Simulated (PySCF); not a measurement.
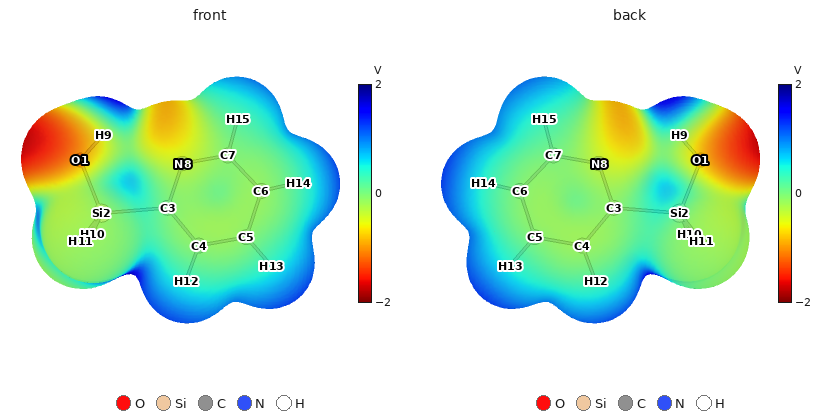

Figure 1: C5H7NOSi (SMILES O[SiH2]c1ccccn1). The electrostatic potential painted on the density surface at 0.002 e/bohr³, seen from the front and from behind; red is negative and blue positive.

Geometry: GFN2-xTB.

The calculation used PBE0/pcSseg-1, SCF density, gas phase, non-relativistic in PySCF 2.14.0.

Input file:

```
{"job": {"kind": "nmr", "xc": "PBE0", "basis": "pcSseg-1"}, "charge": 0, "multiplicity": 1}
O      2.915569     1.117123     0.356154
Si     2.306808    -0.309396    -0.112238
C      0.421276    -0.154161    -0.002300
C     -0.479111    -1.163787    -0.325081
C     -1.837546    -0.930032    -0.202758
C     -2.260938     0.313613     0.240265
C     -1.294765     1.261022     0.540220
N      0.001424     1.037529     0.424363
H      2.283698     1.792106     0.607427
H      2.706332    -0.574343    -1.494321
H      2.775592    -1.355011     0.796882
H     -0.107103    -2.117691    -0.667070
H     -2.556086    -1.699962    -0.447669
H     -3.309830     0.542474     0.349584
H     -1.569735     2.248504     0.892009
```

Command:

```sh
OMP_NUM_THREADS=1 python probes_run.py task.json out
```

> Describe the electrostatic potential map.

The most negative region (about −1.7 V, or −39 kcal/mol for a unit charge) lies over O1, the most positive (about +1.6 V, or +37 kcal/mol for a unit charge) over Si2 and H9. O1 is a likely acceptor of a hydrogen bond.

> What dipole moment does the calculation give?

Its dipole moment is 3.62 D.

Timing: the PBE0/pcSseg-1 NMR shielding run behind this (15 atoms in its input) took 56 s (wall time) on one thread of Arm Neoverse N1, with a peak memory of 0.8 GiB. The host was shared with other jobs.
